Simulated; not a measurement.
# 1T-ZnBr2 monolayer in a perpendicular field

Wanted: the out-of-plane response of the 1T-ZnBr2 monolayer. A positive field points along +c.

Main program and level: unnamed code; plane-wave DFT, PBE-D3(BJ), built-in PAW.

## Step 1: Starting point

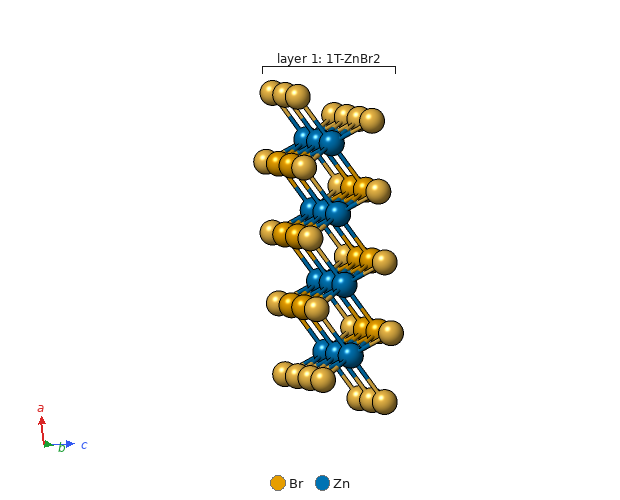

The starting structure, seen from the side, with the c axis across the page (bromine orange, zinc blue). 3×2×1 cells are drawn. Some periodic images of atoms are drawn too.

The cell holds 3 atoms: 2 Br and 1 Zn. Cell: a = 3.315 Å, b = 3.315 Å, c = 36.627 Å, α = 90.0°, β = 90.0°, γ = 120.0°. Vacuum lies along c.

Structure file:

```cif
data_structure
_symmetry_space_group_name_H-M 'P 1'
_symmetry_Int_Tables_number 1
_cell_length_a 3.3146
_cell_length_b 3.3146
_cell_length_c 36.6266
_cell_angle_alpha 90.000
_cell_angle_beta 90.000
_cell_angle_gamma 120.000
_cell_volume 348.49
loop_
_atom_site_label
_atom_site_type_symbol
_atom_site_fract_x
_atom_site_fract_y
_atom_site_fract_z
_atom_site_occupancy
Br1 Br 0.66667 0.33333 0.46141 1
Zn2 Zn 0.00000 0.00000 0.50000 1
Br3 Br 0.33333 0.66667 0.53859 1
```

## Step 2: Relaxation

The starting cell is a guess, so the in-plane lattice and the atoms are relaxed first, with the slab cut off from its images along the normal.

input.yaml

```yaml
crystal:
  lattice:
    - [3.314594, 0.0, 0.0]
    - [-1.657297, 2.8705226072, 0.0]
    - [0.0, 0.0, 36.6266327694]
  atoms:
    - { symbol: Br, position: [0.6666666667, 0.3333333333, 0.461412877] }
    - { symbol: Zn, position: [0.0, 0.0, 0.5] }
    - { symbol: Br, position: [0.3333333333, 0.6666666667, 0.538587123] }
  periodic: [true, true, false]
kpoints:
  mp_grid: { grid: [12, 12, 1] }
hamiltonian:
  xc: pbe
  dispersion: d3bj
scf:
  occupations: { method: fermi_dirac, width: 0.05 }
  convergence: { dr2_threshold: 1.0e-09 }
relax:
  f_tol: 0.004
  max_steps: 90
  cell: {}
output:
  write_potential: true
  write_density: true
  volumetric_format: npy
```

Command:

```bash
dft run input.yaml --threads 2 --pin off --max-ram 3072MiB --backend cpu --events-out ev --progress --plain --runs-dir out
```

Numbers of over 12 decimals in the logs are rounded to 6 here.

The program printed:

```text
Warning: relax.cell: scf.convergence.dr2_threshold = 1e-9 eV is looser than the 1.82345870707e-10 eV advised for a relaxation that steers and ends on the stress (1e-10 eV for each atom of the cell: 3, times the square of relax.cell.stress_2d_tol = 0.05 N/m over 12.8 Å (the atoms' height at the walk's start and 5 Å past either face), 3.898e-2 GPa, over a crystal's default 0.05). What an SCF threshold leaves in a stress goes as its square root, and in the free energy as the threshold itself, and one threshold admits the most on a small cell: [figures from the program's tests cut] Set scf.convergence.dr2_threshold to 1.82345870707e-10 eV or tighter. [rest of the remark cut]
Engine: dft, x86_64-unknown-linux-gnu
Pseudopotentials: kind: paw
Pseudopotential: Br, paw, valence charge 7, recommended cutoff 420 eV (normal), Br.paw
Pseudopotential: Zn, paw, valence charge 12, recommended cutoff 420 eV (normal), Zn.paw
Functional definition: PBE
  parameter kappa = 0.804
  parameter beta = 0.066725
  exchange = pbe_x(kappa = kappa, mu = beta*pi^2/3)
  correlation = pbe_c(beta = beta)
Crystal: 3 atoms, lattice volume = 348.488 Å³
Basis set: ecut = 420 eV, 6939 PW (Γ), exchange–correlation on 48×48×500 points (8 copies of the dense FFT grid, shifted against one another)
Bands: 17, of which v1, the nominal top of the filled ones, is band 13 counted from 1 (12 counted from 0)
Symmetry: 12 space group operations
Space group: P-3m1 (ITA 164), of the structure as read, at distance tolerance 7.0e-5 Å
k-points: 19 of 144
Non-local potential: Br, projectors of the file, l = 0: 2, l = 1: 2, l = 2: 2
Non-local potential: Zn, projectors of the file, l = 0: 2, l = 1: 2, l = 2: 3, l = 3: 1
PAW form: soft (Blöchl's): semilocal exchange-correlation on the pseudo side does not see the compensation charge
PAW one-centre angular grid: Br, 110 points (default); XC on 64 Gauss nodes
PAW one-centre angular grid: Zn, 590 points (default); XC on 64 Gauss nodes
Initial density: superposition of atomic densities (neutral atoms: chi_scale 0, normalization atom), corrected by the library's trained network
Initial wavefunctions: pseudopotential atomic-orbital guess
Functional: x = pbe(κ = 0.804, μ = 0.219515), c = pbe(β = 0.066725)
SCF iter   1: F=—  HF=-8887.094506 eV  |F-HF|=—  |Δ(HF+E_count)|=         —  Δρ=1.14e-3  dr2=7.61e-3  ethr=1.77e-3  ⟨swp⟩=19.3  Hψ=3947  notcnv=0
preconditioner: auto → Resta (q_TF=auto, 1.770 Å⁻¹)  ε∞=1.7  [insulator: Δε(μ)=3.401 eV  Ē_g=12.464 eV  σ=0.050 eV  W_gap=1.00  n_scr=20 (ndim 8)  ℏωp=10.1 eV  f_vac=0.810  D(μ)=0.00/eV (n_scr^D=0)  ε∞_Penn≈1.7  vacuum switching on, ρ_ref=1.1e-2 e/Å³]
SCF iter   2: F=—  HF=-8887.094649 eV  |F-HF|=—  |Δ(HF+E_count)|=   1.43e-4  Δρ=4.29e-4  dr2=1.04e-3  ethr=2.93e-5  ⟨swp⟩=3.5  Hψ=1082  notcnv=0
SCF iter   3: F=—  HF=-8887.094646 eV  |F-HF|=—  |Δ(HF+E_count)|=   3.13e-6  Δρ=2.80e-4  dr2=2.33e-4  ethr=3.98e-6  ⟨swp⟩=2.7  Hψ=689  notcnv=0
SCF iter   4: F=—  HF=-8887.094844 eV  |F-HF|=—  |Δ(HF+E_count)|=   1.98e-4  Δρ=1.03e-4  dr2=3.11e-5  ethr=8.98e-7  ⟨swp⟩=3.1  Hψ=801  notcnv=0  defer=1
SCF iter   5: F=—  HF=-8887.094897 eV  |F-HF|=—  |Δ(HF+E_count)|=   5.36e-5  Δρ=3.86e-5  dr2=2.90e-6  ethr=1.20e-7  ⟨swp⟩=3.2  Hψ=807  notcnv=0
SCF iter   6: F=—  HF=-8887.094840 eV  |F-HF|=—  |Δ(HF+E_count)|=   5.78e-5  Δρ=6.27e-6  dr2=9.76e-8  ethr=1.12e-8  ⟨swp⟩=2.9  Hψ=698  notcnv=0
SCF iter   7: F=—  HF=-8887.094840 eV  |F-HF|=—  |Δ(HF+E_count)|=   1.32e-7  Δρ=1.01e-6  dr2=2.56e-9  ethr=3.75e-10  ⟨swp⟩=3.3  Hψ=828  notcnv=0
SCF iter   8: F=-8887.094840 eV  HF=-8887.094840 eV  |F-HF|=5.75e-10  |Δ(HF+E_count)|=   9.53e-9  Δρ=5.88e-7  dr2=5.76e-10  ethr=3.85e-12  ⟨swp⟩=12.5  Hψ=3023  notcnv=0
SCF 1 converged in 8 iterations: F = -8887.094840 eV  dr2 = 5.76e-10
  greatest PAW one-centre occupation: 0.990 electrons in one spin orbital (limit 2), on the Zn atom at site 1 (counted from 0), in its partial waves of l = 2
relax step   1: F+E_penalty+E_count = -8887.09483979 eV  Δ(F+E_penalty+E_count) = +0.000e0 eV  max|allowed force component| = 2.765e0 eV/Å  Δτ_max = 0.0000 Å  P = +18.409 N/m  Ω = 348.488 Å³  fix = [c, alpha, beta]  reactions: c +0.000 N/m  (8 SCF iters, accepted)
Crystal: 3 atoms, lattice volume = 383.504 Å³
Basis set: ecut = 420 eV, 7485 PW (Γ), exchange–correlation on 48×48×500 points (8 copies of the dense FFT grid, shifted against one another)
Initial density: handed on by an earlier stage of this run
Initial wavefunctions: those handed on with the density
iter 1 solved again at ethr=1.71e-4 eV; its pass at ethr=3.10e-3 eV (dr2=4.44e-2 eV) is discarded
SCF iter   1: F=—  HF=-8888.175877 eV  |F-HF|=—  |Δ(HF+E_count)|=         —  Δρ=2.43e-3  dr2=4.40e-2  ethr=1.71e-4  ⟨swp⟩=2.6  Hψ=3264  notcnv=0
preconditioner: auto → Resta (q_TF=auto, 1.742 Å⁻¹)  ε∞=1.7  [insulator: Δε(μ)=3.271 eV  Ē_g=11.816 eV  σ=0.050 eV  W_gap=1.00  n_scr=20 (ndim 8)  ℏωp=9.7 eV  f_vac=0.804  D(μ)=0.00/eV (n_scr^D=0)  ε∞_Penn≈1.7  vacuum switching on, ρ_ref=1.0e-2 e/Å³]
SCF iter   2: F=—  HF=-8888.166808 eV  |F-HF|=—  |Δ(HF+E_count)|=   9.07e-3  Δρ=1.17e-3  dr2=4.78e-3  ethr=1.69e-4  ⟨swp⟩=2.8  Hψ=531  notcnv=0
SCF iter   3: F=—  HF=-8888.166871 eV  |F-HF|=—  |Δ(HF+E_count)|=   6.30e-5  Δρ=4.89e-4  dr2=8.34e-4  ethr=1.84e-5  ⟨swp⟩=2.1  Hψ=603  notcnv=0
SCF iter   4: F=—  HF=-8888.167067 eV  |F-HF|=—  |Δ(HF+E_count)|=   1.95e-4  Δρ=2.95e-4  dr2=1.99e-4  ethr=3.21e-6  ⟨swp⟩=3.3  Hψ=737  notcnv=0
SCF iter   5: F=—  HF=-8888.167025 eV  |F-HF|=—  |Δ(HF+E_count)|=   4.13e-5  Δρ=6.05e-5  dr2=1.02e-5  ethr=7.64e-7  ⟨swp⟩=2.4  Hψ=632  notcnv=0
SCF iter   6: F=—  HF=-8888.167043 eV  |F-HF|=—  |Δ(HF+E_count)|=   1.76e-5  Δρ=1.88e-5  dr2=9.49e-7  ethr=3.93e-8  ⟨swp⟩=3.3  Hψ=817  notcnv=0
SCF iter   7: F=—  HF=-8888.166984 eV  |F-HF|=—  |Δ(HF+E_count)|=   5.91e-5  Δρ=1.60e-6  dr2=9.55e-9  ethr=3.65e-9  ⟨swp⟩=2.5  Hψ=632  notcnv=0
SCF iter   8: F=-8888.166984 eV  HF=-8888.166984 eV  |F-HF|=6.55e-10  |Δ(HF+E_count)|=   9.19e-9  Δρ=4.49e-7  dr2=4.46e-10  ethr=3.85e-12  ⟨swp⟩=12.9  Hψ=3154  notcnv=0
SCF 2 converged in 8 iterations: F = -8888.166984 eV  dr2 = 4.46e-10
relax step   2: F+E_penalty+E_count = -8888.16698384 eV  Δ(F+E_penalty+E_count) = -1.072e0 eV  max|allowed force component| = 5.159e-1 eV/Å  Δτ_max = 0.1182 Å  P = +6.725 N/m  Ω = 383.504 Å³  energy of the carried Pulay correction = -2.957e-3 eV  fix = [c, alpha, beta]  reactions: c +0.000 N/m  (8 SCF iters, accepted)
Crystal: 3 atoms, lattice volume = 419.980 Å³
[...]
relax step   4: F+E_penalty+E_count = -8888.44467006 eV  Δ(F+E_penalty+E_count) = -4.079e-2 eV  max|allowed force component| = 7.391e-2 eV/Å  Δτ_max = 0.0016 Å  P = +0.447 N/m  Ω = 437.860 Å³  energy of the carried Pulay correction = -7.028e-3 eV  fix = [c, alpha, beta]  reactions: c +0.000 N/m  (7 SCF iters, accepted)
[...]
relax step   5: F+E_penalty+E_count = -8888.44626785 eV  Δ(F+E_penalty+E_count) = -1.598e-3 eV  max|allowed force component| = 1.078e-2 eV/Å  Δτ_max = 0.0027 Å  P = +0.033 N/m  Ω = 441.939 Å³  energy of the carried Pulay correction = -7.311e-3 eV  fix = [c, alpha, beta]  reactions: c +0.000 N/m  (7 SCF iters, accepted)
[...]
relax step   6: F+E_penalty+E_count = -8888.44627244 eV  Δ(F+E_penalty+E_count) = -4.589e-6 eV  max|allowed force component| = 7.434e-4 eV/Å  Δτ_max = 0.0011 Å  P = +0.000 N/m  Ω = 442.147 Å³  energy of the carried Pulay correction = -7.326e-3 eV  fix = [c, alpha, beta]  reactions: c +0.000 N/m  (5 SCF iters, accepted)
[...]
relax step   7: F+E_penalty+E_count = -8888.45753532 eV  Δ(F+E_penalty+E_count) = -1.126e-2 eV  max|allowed force component| = 3.861e-3 eV/Å  Δτ_max = 0.0000 Å  P = +0.174 N/m  Ω = 442.147 Å³  fix = [c, alpha, beta]  reactions: c +0.000 N/m  stress off target by 1.74e-1 N/m on what of the cell is left free  SCF on the basis re-selected at this cell (its energy is not comparable with the rows above)  (7 SCF iters)
[...]
relax step   8: F+E_penalty+E_count = -8888.45785732 eV  Δ(F+E_penalty+E_count) = -3.220e-4 eV  max|allowed force component| = 1.822e-3 eV/Å  Δτ_max = 0.0037 Å  P = +0.038 N/m  Ω = 444.389 Å³  energy of the carried Pulay correction = -1.033e-4 eV  fix = [c, alpha, beta]  reactions: c +0.000 N/m  (6 SCF iters, accepted)
Basis set: ecut = 420 eV, 8739 PW (Γ), exchange–correlation on 54×54×500 points (8 copies of the dense FFT grid, shifted against one another)
iter 1 solved again at ethr=7.08e-6 eV; its pass at ethr=3.10e-3 eV (dr2=1.84e-3 eV) is discarded
SCF iter   1: F=—  HF=-8888.456688 eV  |F-HF|=—  |Δ(HF+E_count)|=         —  Δρ=4.57e-5  dr2=2.06e-7  ethr=7.08e-6  ⟨swp⟩=4.1  Hψ=4427  notcnv=0
eigensolver tolerance schedule: the retry pair's looser diagonalisation over-reported the residual by 8921.59 of it (diagonalisation noise at an unbounded share of the residual, at the tolerance the schedule requests for it); recorded, not acted on — ethr = c·dr2/N_el stays at c = 1.0e-1
preconditioner: auto → Resta (q_TF=auto, 1.700 Å⁻¹)  ε∞=1.6  [insulator: Δε(μ)=3.476 eV  Ē_g=11.516 eV  σ=0.050 eV  W_gap=1.00  n_scr=18 (ndim 8)  ℏωp=9.0 eV  f_vac=0.807  D(μ)=0.00/eV (n_scr^D=0)  ε∞_Penn≈1.6  vacuum switching on, ρ_ref=9.6e-3 e/Å³]
SCF iter   2: F=—  HF=-8888.457477 eV  |F-HF|=—  |Δ(HF+E_count)|=   7.89e-4  Δρ=2.33e-5  dr2=8.84e-8  ethr=7.93e-10  ⟨swp⟩=5.5  Hψ=1308  notcnv=0
SCF iter   3: F=—  HF=-8888.457829 eV  |F-HF|=—  |Δ(HF+E_count)|=   3.52e-4  Δρ=8.85e-6  dr2=1.38e-8  ethr=3.40e-10  ⟨swp⟩=2.5  Hψ=570  notcnv=0
SCF iter   4: F=—  HF=-8888.457949 eV  |F-HF|=—  |Δ(HF+E_count)|=   1.20e-4  Δρ=9.04e-7  dr2=8.91e-10  ethr=3.85e-12  ⟨swp⟩=17.2  Hψ=3806  notcnv=0
iter 5 met the thresholds in force, and the SCF goes on: an eigenvalue changes by 2.16 meV, over its tolerance of 1.08 meV (output.eigenvalues, Limitations)
SCF iter   5: F=-8888.457955 eV  HF=-8888.457954 eV  |F-HF|=6.24e-7  |Δ(HF+E_count)|=   4.55e-6  Δρ=2.12e-7  dr2=8.69e-11  ethr=3.43e-12  ⟨swp⟩=10.2  Hψ=2647  notcnv=0
SCF iter   6: F=-8888.457955 eV  HF=-8888.457954 eV  |F-HF|=1.13e-7  |Δ(HF+E_count)|=   5.11e-7  Δρ=6.33e-8  dr2=1.05e-11  ethr=1.00e-12  ⟨swp⟩=8.7  Hψ=2305  notcnv=0
SCF 9 converged in 6 iterations: F = -8888.457955 eV  dr2 = 1.05e-11
relax step   9: F+E_penalty+E_count = -8888.45795458 eV  Δ(F+E_penalty+E_count) = -9.725e-5 eV  max|allowed force component| = 1.867e-3 eV/Å  Δτ_max = 0.0000 Å  P = +0.037 N/m  Ω = 444.389 Å³  fix = [c, alpha, beta]  reactions: c +0.000 N/m  stress off target by 3.72e-2 N/m on what of the cell is left free  SCF on the basis re-selected at this cell (its energy is not comparable with the rows above)  (6 SCF iters)
basis re-selected at this cell: Δ(F+E_penalty+E_count) = -9.725e-5 eV, ΔP = -0.001 N/m vs the last step (what re-selecting the basis moved, of the pressure what is left beyond the Pulay correction that the steps carried, after the strain that the cell walked since its last selection, with what the two solves' SCF thresholds leave and, on support functions, any second-order correction that the steps lacked; it is no measure of the basis error at this ecutwfc). The dense FFT grid was sized anew with the basis: this SCF ran on 27×27×250 points, the steps before it on 25×25×250, so part of this shift can come from that change (see relax.cell in the input reference). [rest of the remark cut]
WARN: The input density's exchange-correlation potential varies sharply where the density is thin. Do not read a vacuum level from v_tot or v_xc, or from such a field of the output density. On a cell that repeats whose density bears no net charge and no dipole along the vacuum's axis use v_es (v_loc + v_h of the components); under efield.dipole_correction with no amplitude use v_es + v_field, which holds any external [...]
SCF converged after 6 iterations
an eigenvalue changed by more than its tolerance at an iteration that met the thresholds in force, so the SCF went on 1 time: the last check found none over its tolerance
Free energy (F): -8888.457955 eV
Harris-Foulkes:  -8888.457954 eV  (|F-HF|=1.13e-7)
Internal energy: -8888.457955 eV  (E = F + TS)
E sigma→0 (E₀):  -8888.457955 eV
Fermi energy:    -5.204069 eV
--- Per-component energies (eV) ---
  E_band       = -309.864415
  E_kinetic    = 396.859116
  E_local      = -41443.348899  (includes V_loc(G=0)·N_el)
  E_nonlocal   = 759.292780
  E_hartree    = 20331.037635
  E_xc         = -664.194180
  E_vxc        = -256.637051  (∫ρ·V_xc dr)
  E_paw        = -6325.915922  (= ΣΔE_a)
  E_vpaw       = -428.105627  (= ΣTr[D̂ρ^β])
  E_aug_tail   = -0.000390  (compensation charges beyond the density's cutoff)
  E_ewald      = 18058.430319
  E_disp       = -0.618413  (pairwise vdW)
  E_smearing   = -0.000000  (= −TS)
  E_closure    = -0.000000  (closes the sum)
  Σ components = -8888.457955   (vs F -8888.457955, Δ=0.00e0)
--- Forces (eV/Å), atoms counted from 1 ---
  atom   1  Br    -0.00000000     0.00000000     0.00186678
  atom   2  Zn     0.00000000     0.00000000     0.00000000
  atom   3  Br     0.00000000    -0.00000000    -0.00186678
  max |Σ_I F_I| component: 3.70e-17 eV/Å
--- 2D stress c σ (N/m, compression-positive) ---
        0.037170      -0.000000       0.000000
       -0.000000       0.037170       0.000000
        0.000000       0.000000       0.000000
  P = ½ c Tr σ = 0.0372 N/m
--- Band table (eV; the first three rows and the last of 19) ---
  k-point 0: bands = [... 9 lower, -7.2695, -7.2695, -6.9953, -6.9953, -3.3693, -1.4294 (-1.4294°), -0.3335, -0.2450]
  k-point 1: bands = [... 9 lower, -7.6204, -7.3971, -7.2150, -6.9763, -3.1014, -1.0979 (-1.0979°), -0.2464, -0.2414]
  k-point 2: bands = [... 9 lower, -7.7668, -7.7344, -7.6688, -6.9900, -2.6548, -0.7188 (-0.7188°), -0.1134, 0.0520]
  k-point 18: bands = [... 9 lower, -9.6502, -9.2942, -7.6092, -7.6092, -2.7017, 0.6793, 0.6793, 2.5125]
  ° read free of the cell's end (the report's vacuum.weakly_bound_levels)
--- Relaxed structure (7 steps of the walk, 7 accepted, 2 SCFs on fresh bases) ---
  F+E_penalty+E_count = -8888.45795458 eV   max|allowed force component| = 1.867e-3 eV/Å   (the final SCF, on the basis selected at the relaxed cell)
  cell:  # Å, volume = 444.3887 Å³
    - [3.742982, 0.0, 0]
    - [-1.871491, 3.241517, 0]
    - [0, 0, 36.6266327694]
  atoms:
    - { symbol: Br, position: [0.666667, 0.333333, 0.459233] }
    - { symbol: Zn, position: [0, 0, 0.5] }
    - { symbol: Br, position: [0.333333, 0.666667, 0.540767] }
```

Elapsed: 64 s, on 2 threads of Intel Xeon at 2.70GHz, shared host; peak memory 0.69 GiB.

Step by step:

```tsv
step	energy less that of the first step (eV)	largest force component (eV/Å)	volume (Å³)
1	0.0000	2.7651	348.49
2	-1.0721	0.5159	383.50
3	-1.3090	0.3051	419.98
4	-1.3498	0.0739	437.86
5	-1.3514	0.0108	441.94
6	-1.3514	0.0007	442.15
7*	-1.3627	0.0039	442.15
8	-1.3630	0.0018	444.39
9*	-1.3631	0.0019	444.39
```

Relaxation steps marked * repeat the geometry before them on a plane-wave basis chosen anew for their cell, so energy and pressure can jump there.

The run keeps the 12 symmetry operations that it works with, so distortions that break them were not tested.

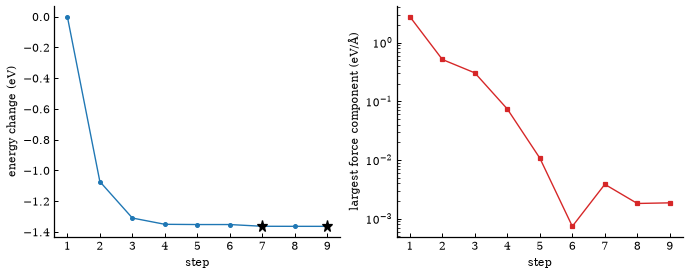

Energy and largest force along the relaxation. Stars mark steps on a basis chosen anew.

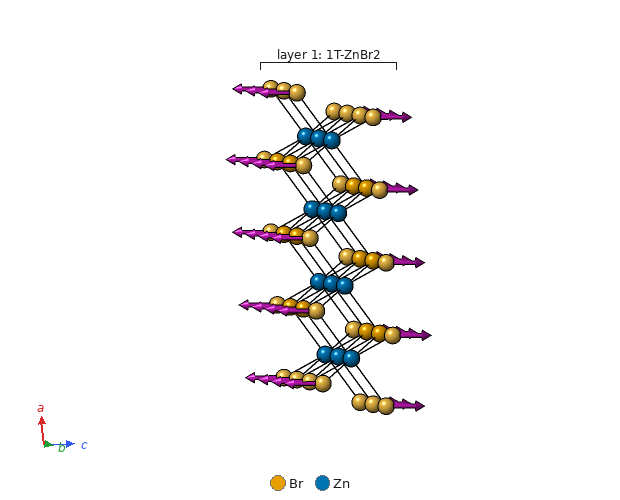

Displacements in the relaxation, exaggerated, measured against the changing cell; the longest in the cell stands for 0.08 Å. 3×2×1 cells are drawn. Some periodic images of atoms are drawn too.

```tsv
cell as run	before	after	change
a (Å)	3.315	3.743	+12.9 %
b (Å)	3.315	3.743	+12.9 %
```

The atoms that moved most (Å, along periodic axes as changes of fractional coordinates times the final cell, across vacuum about the mean position):

```tsv
atom	dx	dy	dz	length
Br1	0.000	0.000	-0.080	0.080
Br3	0.000	0.000	0.080	0.080
```

Final coordinates:

```xyz
3
Lattice="3.7430 0.0000 0.0000 -1.8715 3.2415 0.0000 0.0000 0.0000 36.6266" Properties=species:S:1:pos:R:3
Br    1.8715    1.0805   16.8201
Zn    0.0000    0.0000   18.3133
Br    0.0000    2.1610   19.8065
```

This step gave:

```
gap on the k-mesh : 3.476 eV
```

The lattice constant a goes from 3.315 to 3.743 Å.

(Continued in part 2 of 2.)

[Logs are printed without paths, hosts, clocks, repeated set-up lines and the standing remarks that a program may print on its own settings, such as how far it seeks lower states.]

[Hosts, paths, dates, database ids (printed as entryN), source tags and the programs' standing remarks are cut or masked in the printed files.]

[Maps of the electrostatic potential energy from the program leave out the sawtooth potential of an applied field or a dipole correction, so their vacuum need not be flat; planar profiles and work functions include it.]
